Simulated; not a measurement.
# Molecular dynamics of InSiH₆O₂F (part 3 of 3)

Continued. System: InSiH₆O₂F. Method: RKS PBE0/def2-SVP. It belongs to a series of runs on one base structure; here: dynamics from the highest image of the converged band.

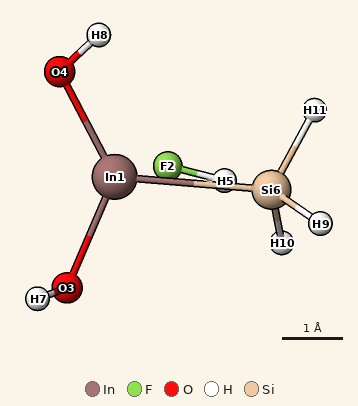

**Figure 1.** The geometry at step 114 of the log (ball-and-stick view, seen on its broad side; atoms are numbered from 1 in the order of the input).

### Trajectory as extended XYZ, continued
```
11
Properties=species:S:1:pos:R:3:forces:R:3 step=41 time_fs=20.5 energy=-19941.34717 temperature=293.9
In    0.6962    0.6677   -0.4910   -1.2553  -0.7446  -0.0836
F     1.7564   -1.2119    0.1264    1.6860  -0.2619  -0.2115
O     0.3861    0.5325   -2.4720    0.0900   0.3666   0.2298
O     1.3028    2.1656    0.6505    0.1774   0.2657  -0.2009
H     0.8950   -1.5499    0.3877   -0.6739  -0.0306   0.0907
Si   -1.2115   -1.1374    0.6761   -0.6835   1.2639  -0.9474
H    -0.0169    1.3425   -2.8263    0.1857  -0.2289   0.1226
H     1.3529    1.9382    1.5829   -0.0217  -0.0946   0.1536
H    -2.0536    0.1051    0.2803    0.1336  -0.4341   0.0975
H    -2.0121   -2.2683    0.0711    0.3426   0.1007   0.0790
H    -1.3884   -1.0803    2.1295    0.0191  -0.2021   0.6703
11
Properties=species:S:1:pos:R:3:forces:R:3 step=52 time_fs=26.0 energy=-19941.42363 temperature=360.0
In    0.6840    0.6748   -0.4939   -0.7855  -0.6657   0.6015
F     1.7985   -1.2522    0.1317   -0.2595  -0.3796  -0.0294
O     0.4028    0.5188   -2.4622    0.1846   0.0385   0.0301
O     1.3344    2.1606    0.6687    0.0981   0.1544  -0.5389
H     0.8362   -1.5169    0.3050    0.8828   0.4116  -0.1131
Si   -1.2176   -1.1270    0.6693    0.0508   1.0579   0.7513
H    -0.0568    1.2579   -2.8793    0.0800   0.0662   0.1263
H     1.2977    2.0436    1.6214   -0.0998  -0.2745   0.0886
H    -2.0987    0.0177    0.2937   -0.3420   0.1843  -0.1302
H    -1.8765   -2.3080    0.0515    0.0740  -0.2266   0.0507
H    -1.3256   -1.0457    2.2168    0.1165  -0.3666  -0.8369
11
Properties=species:S:1:pos:R:3:forces:R:3 step=62 time_fs=31.0 energy=-19941.57503 temperature=489.6
In    0.6710    0.6798   -0.4953   -0.7494  -0.3690   1.0654
F     1.8409   -1.2920    0.1347    0.0853  -0.0650  -0.1917
O     0.4209    0.5068   -2.4529    0.2889  -0.1396  -0.1900
O     1.3649    2.1581    0.6795   -0.0125  -0.0311  -0.0867
H     0.8771   -1.4419    0.2348    0.4419  -0.1226   0.1290
Si   -1.2235   -1.1076    0.6670    0.0273   0.9682  -0.5952
H    -0.0732    1.1994   -2.8986   -0.0181   0.2484   0.0399
H     1.2223    2.0821    1.6390   -0.0398  -0.2399  -0.5531
H    -2.2098   -0.0425    0.2837   -0.2328  -0.0683   0.0053
H    -1.7227   -2.3836    0.0508    0.1792   0.0552   0.1315
H    -1.2433   -1.0994    2.1492    0.0300  -0.2365   0.2457
11
Properties=species:S:1:pos:R:3:forces:R:3 step=72 time_fs=36.0 energy=-19941.68160 temperature=581.1
In    0.6565    0.6841   -0.4946   -0.6964  -0.1143   1.2638
F     1.8890   -1.3325    0.1351    0.2810   0.1096  -0.2255
O     0.4425    0.4942   -2.4471    0.0213   0.2068  -0.6188
O     1.3957    2.1554    0.6847    0.0589  -0.1673  -1.0091
H     0.9342   -1.3948    0.1964    0.0968  -0.4539   0.2210
Si   -1.2294   -1.0799    0.6602   -0.2398   0.8372  -0.9650
H    -0.0789    1.1772   -2.8954    0.2366  -0.0890   0.2099
H     1.1304    2.0604    1.5985   -0.1579  -0.1840   0.3812
H    -2.3673   -0.1215    0.2777    0.2709  -0.5057   0.2690
H    -1.5301   -2.4462    0.0774    0.1520   0.3459   0.0407
H    -1.1517   -1.2089    2.1247   -0.0233   0.0145   0.4328
11
Properties=species:S:1:pos:R:3:forces:R:3 step=83 time_fs=41.5 energy=-19941.78957 temperature=673.8
In    0.6388    0.6884   -0.4907   -0.6500  -0.1965   1.1586
F     1.9464   -1.3753    0.1323    0.4488   0.2350  -0.2161
O     0.4686    0.4813   -2.4494    0.3081  -0.1401  -0.3355
O     1.4284    2.1487    0.6798   -0.4167  -0.4609  -0.0784
H     1.0165   -1.4647    0.2131   -0.2232  -0.4863   0.1784
Si   -1.2369   -1.0419    0.6458    0.7593   0.1201   0.8112
H    -0.0525    1.1706   -2.8648   -0.0670   0.2833  -0.1539
H     1.0203    2.0007    1.5531    0.3049   0.1652  -0.3389
H    -2.4950   -0.3214    0.3327   -0.2596  -0.0152   0.0734
H    -1.2809   -2.4376    0.1096   -0.0094   0.0504  -0.2852
H    -1.0636   -1.3152    2.1676   -0.1951   0.4451  -0.8136
11
Properties=species:S:1:pos:R:3:forces:R:3 step=93 time_fs=46.5 energy=-19941.88147 temperature=753.2
In    0.6213    0.6918   -0.4847   -0.6310  -0.4776   0.8080
F     2.0023   -1.4105    0.1266   -1.7367  -0.1415   0.1292
O     0.4952    0.4699   -2.4581    0.0450   0.2831  -0.3238
O     1.4535    2.1362    0.6703   -0.2721  -0.4304  -0.4563
H     1.0709   -1.6500    0.2746    1.7507   0.1115  -0.2564
Si   -1.2383   -1.0057    0.6374    0.3684   0.1230  -0.4802
H    -0.0147    1.1949   -2.8491    0.1989  -0.1136  -0.0149
H     0.9647    1.9751    1.4872    0.1840   0.2664   0.2841
H    -2.6455   -0.5262    0.4062    0.2037  -0.1025  -0.0160
H    -1.0551   -2.4019    0.0776   -0.0895   0.2404  -0.2341
H    -1.0241   -1.3156    2.0622   -0.0214   0.2413   0.5604
11
Properties=species:S:1:pos:R:3:forces:R:3 step=103 time_fs=51.5 energy=-19941.97535 temperature=834.5
In    0.6024    0.6943   -0.4770   -0.8272  -0.5892   0.3825
F     2.0503   -1.4453    0.1208    1.7537   1.3406  -0.5613
O     0.5237    0.4613   -2.4708    0.1734   0.2012   0.0795
O     1.4741    2.1174    0.6551   -0.1538  -0.2558  -0.3036
H     1.2810   -1.8609    0.3115   -1.8657  -1.2929   0.4463
Si   -1.2363   -0.9686    0.6258    0.0641  -0.0995  -0.4837
H     0.0547    1.2162   -2.8489    0.1049   0.0011  -0.1223
H     0.9629    2.0116    1.4675    0.1929   0.2559   0.2427
H    -2.7478   -0.7495    0.4752    0.7241  -0.0143  -0.1247
H    -0.8515   -2.3110   -0.0058   -0.2214   0.3257   0.0424
H    -0.9911   -1.2561    2.0575    0.0549   0.1273   0.4019
11
Properties=species:S:1:pos:R:3:forces:R:3 step=114 time_fs=57.0 energy=-19941.94036 temperature=804.6
In    0.5797    0.6956   -0.4677   -0.9374  -0.6089  -0.0053
F     2.1034   -1.4772    0.1124   -1.8036  -1.5853   0.5875
O     0.5579    0.4555   -2.4833    0.2758   0.0380   0.5096
O     1.4936    2.0923    0.6343   -0.1458   0.1129   0.3634
H     1.4722   -2.1886    0.3571    1.5763   1.8499  -0.7023
Si   -1.2321   -0.9285    0.6099    1.1097  -0.1408   0.9202
H     0.1607    1.2369   -2.8792    0.0213   0.1797  -0.1692
H     1.0227    2.1211    1.4897    0.3704   0.0189  -0.4740
H    -2.7048   -0.9936    0.5133   -0.2671   0.2614  -0.3036
H    -0.6813   -2.1439   -0.0901   -0.1336  -0.2539   0.1308
H    -0.9461   -1.1533    2.1258   -0.0660   0.1281  -0.8571
11
Properties=species:S:1:pos:R:3:forces:R:3 step=124 time_fs=62.0 energy=-19941.92819 temperature=792.5
In    0.5570    0.6955   -0.4591   -1.0126  -0.3728  -0.3713
F     2.1407   -1.5112    0.1072    0.1437   0.6833  -0.1446
O     0.5920    0.4532   -2.4882    0.0755   0.4849   0.4382
O     1.5117    2.0709    0.6158    0.6122   0.2345  -0.5948
H     1.8007   -2.3354    0.3244   -0.2978  -0.3955   0.0620
Si   -1.2199   -0.8935    0.6014    0.4330  -0.3071  -0.5269
H     0.2830    1.2634   -2.9288    0.2372  -0.2750   0.1775
H     1.1260    2.2294    1.4746   -0.2552  -0.0606   0.4034
H    -2.6910   -1.1529    0.4773    0.0594   0.4505  -0.2474
H    -0.5646   -2.0380   -0.1318   -0.1519  -0.3034   0.2722
H    -0.9140   -1.0323    2.0326    0.1566  -0.1388   0.5316
11
Properties=species:S:1:pos:R:3:forces:R:3 step=134 time_fs=67.0 energy=-19941.87433 temperature=746.0
In    0.5322    0.6946   -0.4513   -0.7899  -0.0965  -0.6646
F     2.1790   -1.5436    0.1016    0.0339   0.4256  -0.0500
O     0.6284    0.4553   -2.4850    0.1799  -0.0549   0.8169
O     1.5365    2.0538    0.5938    0.3985   0.4936   0.1688
H     2.0748   -2.4418    0.2789   -0.1532  -0.1396  -0.0103
Si   -1.2036   -0.8615    0.5897    0.2276  -0.7894  -0.4048
H     0.4446    1.2687   -2.9613    0.0909   0.2553  -0.0436
H     1.2078    2.3090    1.4708   -0.0178  -0.3435  -0.4321
H    -2.6668   -1.2053    0.3858    0.3367   0.5650  -0.0370
H    -0.4855   -2.0013   -0.1094   -0.2102  -0.1772   0.3543
H    -0.8547   -0.9379    2.0291   -0.0964  -0.1385   0.3025
11
Properties=species:S:1:pos:R:3:forces:R:3 step=145 time_fs=72.5 energy=-19941.83778 temperature=716.8
In    0.5031    0.6934   -0.4444   -0.1926   0.2698  -0.7980
F     2.2190   -1.5764    0.0960    0.4363  -2.3739   0.2995
O     0.6706    0.4603   -2.4697    0.0272   0.3412   0.5029
O     1.5721    2.0417    0.5672    0.4141   0.2654  -0.3049
H     2.3812   -2.5345    0.2036   -0.5445   2.6325  -0.3377
Si   -1.1821   -0.8336    0.5743    1.0721  -0.8468   1.0330
H     0.6587    1.2873   -2.9746    0.1538  -0.1557   0.2482
H     1.2644    2.3299    1.4321   -0.1670  -0.2149  -0.0253
H    -2.5864   -1.1177    0.2692   -0.5478   0.3405  -0.0362
H    -0.4514   -2.0162    0.0044   -0.1212  -0.2450   0.1363
H    -0.8242   -0.8698    2.0819   -0.5305  -0.0129  -0.7177
11
Properties=species:S:1:pos:R:3:forces:R:3 step=155 time_fs=77.5 energy=-19942.02079 temperature=873.4
In    0.4762    0.6930   -0.4398    0.5447   0.6137  -0.8561
F     2.2575   -1.6126    0.0918   -0.9775   2.4693  -0.0014
O     0.7094    0.4691   -2.4471   -0.0038   0.3667   0.3533
O     1.6110    2.0347    0.5379    0.2158   0.0118  -0.5695
H     2.5928   -2.4337    0.1066    0.8769  -2.2698  -0.0153
Si   -1.1550   -0.8163    0.5672   -0.3310  -1.3116  -0.2692
H     0.8941    1.2835   -2.9375    0.1019  -0.1781   0.2338
H     1.2743    2.2977    1.3953   -0.1651  -0.0448   0.2352
H    -2.6004   -0.9452    0.1602    0.2676   0.2663   0.1487
H    -0.4570   -2.0841    0.1454   -0.2543  -0.0401  -0.0308
H    -0.9130   -0.8116    2.0067   -0.2752   0.1165   0.7713
11
Properties=species:S:1:pos:R:3:forces:R:3 step=165 time_fs=82.5 energy=-19942.14574 temperature=979.7
In    0.4505    0.6937   -0.4370    1.3401   0.8617  -0.7649
F     2.2940   -1.6412    0.0877    0.6287  -0.9624  -0.0543
O     0.7484    0.4829   -2.4190   -0.0477   0.2357   0.1944
O     1.6520    2.0288    0.5029   -0.4555   0.0115   0.1474
H     2.8153   -2.4274    0.0054   -0.7541   1.1352   0.0530
Si   -1.1299   -0.8099    0.5599   -1.0597  -1.3528   0.8105
H     1.1504    1.2460   -2.8509    0.0824  -0.0481   0.0962
H     1.2624    2.2410    1.3704    0.2882  -0.0926  -0.4232
H    -2.5686   -0.7160    0.0818    0.4528  -0.0605   0.1244
H    -0.5216   -2.1623    0.2803   -0.3132   0.1227  -0.1316
H    -1.0750   -0.7266    2.0568   -0.1619   0.1496  -0.0519
11
Properties=species:S:1:pos:R:3:forces:R:3 step=176 time_fs=88.0 energy=-19942.04075 temperature=890.6
In    0.4255    0.6967   -0.4357    1.9453   0.9244  -0.4618
F     2.3343   -1.6759    0.0845    1.4349  -1.3573  -0.4237
O     0.7916    0.5042   -2.3862    0.4300   0.5890  -0.3616
O     1.6915    2.0211    0.4614   -0.3968  -0.3332  -0.6915
H     3.0259   -2.3134   -0.1323   -1.5822   1.5061   0.4311
Si   -1.1124   -0.8156    0.5606   -1.2165  -0.7279   2.1586
H     1.4383    1.1594   -2.7111   -0.3939  -0.4156   0.2066
H     1.2916    2.1771    1.3163    0.0467   0.2385   0.5180
H    -2.4429   -0.4778    0.0169   -0.3698  -0.2643  -0.2613
H    -0.6722   -2.2261    0.3917   -0.1391  -0.0847  -0.2157
H    -1.2847   -0.6004    2.0941    0.2414  -0.0749  -0.8988
11
Properties=species:S:1:pos:R:3:forces:R:3 step=186 time_fs=93.0 energy=-19941.95117 temperature=814.6
In    0.4069    0.7013   -0.4355    2.0026   0.7097  -0.0863
F     2.3755   -1.7103    0.0800   -2.5207   1.4223   1.0775
O     0.8351    0.5301   -2.3604    0.1332   0.0952  -0.4084
O     1.7192    2.0100    0.4181   -0.7456  -0.1659   0.1315
H     3.0941   -2.1175   -0.2259    2.3833  -1.2942  -1.0725
Si   -1.1079   -0.8279    0.5778   -1.8260  -0.5462   0.0751
H     1.6435    1.0189   -2.5539   -0.0296   0.0656  -0.1206
H     1.3637    2.1593    1.3105    0.3688   0.1027  -0.2444
H    -2.3822   -0.3315   -0.0905    0.1382  -0.5732  -0.0400
H    -0.8476   -2.2931    0.4422   -0.0366   0.1348  -0.1596
H    -1.4291   -0.4951    1.9589    0.1323   0.0491   0.8476
```

This output came from the following input.

### Input file
```yaml
crystal:
  periodic: [false, false, false]
  atoms:
    - { symbol: In, position_ang: [0.714719, 0.627111, -0.489765] }
    - { symbol: F, position_ang: [1.7566, -1.13519, 0.111659] }
    - { symbol: O, position_ang: [0.351143, 0.616269, -2.439805] }
    - { symbol: O, position_ang: [1.216781, 2.202256, 0.613929] }
    - { symbol: H, position_ang: [0.545867, -1.252541, 0.391551] }
    - { symbol: Si, position_ang: [-1.233344, -1.102689, 0.687605] }
    - { symbol: H, position_ang: [0.272642, 1.513193, -2.787547] }
    - { symbol: H, position_ang: [1.59642, 1.939808, 1.461148] }
    - { symbol: H, position_ang: [-2.024201, 0.145393, 0.393472] }
    - { symbol: H, position_ang: [-1.848839, -2.210328, -0.099223] }
    - { symbol: H, position_ang: [-1.347684, -1.343282, 2.157075] }
basis:
  gaussian: { orbitals: def2-SVP }
hamiltonian:
  xc: pbe0
md:
  timestep: 0.5
  n_steps: 186
  ensemble: nve
  temperature: 300.0
  initial_velocities: maxwell_boltzmann
  seed: 10955
```

Launch command:
```bash
dft run input.yaml --threads 2 --pin off --max-ram 3072MiB --backend cpu --events-out ev --progress --plain --runs-dir out
```

### Summary

| quantity | value |
| --- | --- |
| outcome | finished |
| mean temperature over the second half | 828 K |
| trajectory | 186 steps, 93 fs |
| ensemble | nve |
| temperature in the input | 300.0 K |
| time step | 0.5 fs |
| potential energy (last step) | −19941.9512 eV |
| mean-field energy (last step) | −19941.9512 eV |
| largest force (length of the vector) (last step) | 3.088 eV/Å |
| hardware | 2 threads of Arm Neoverse N1, 98 GiB of memory available, shared host |
| wall time | 21 min (CPU time 41 min) |
| peak memory | 0.29 GiB |

So short a trajectory is not equilibrated.
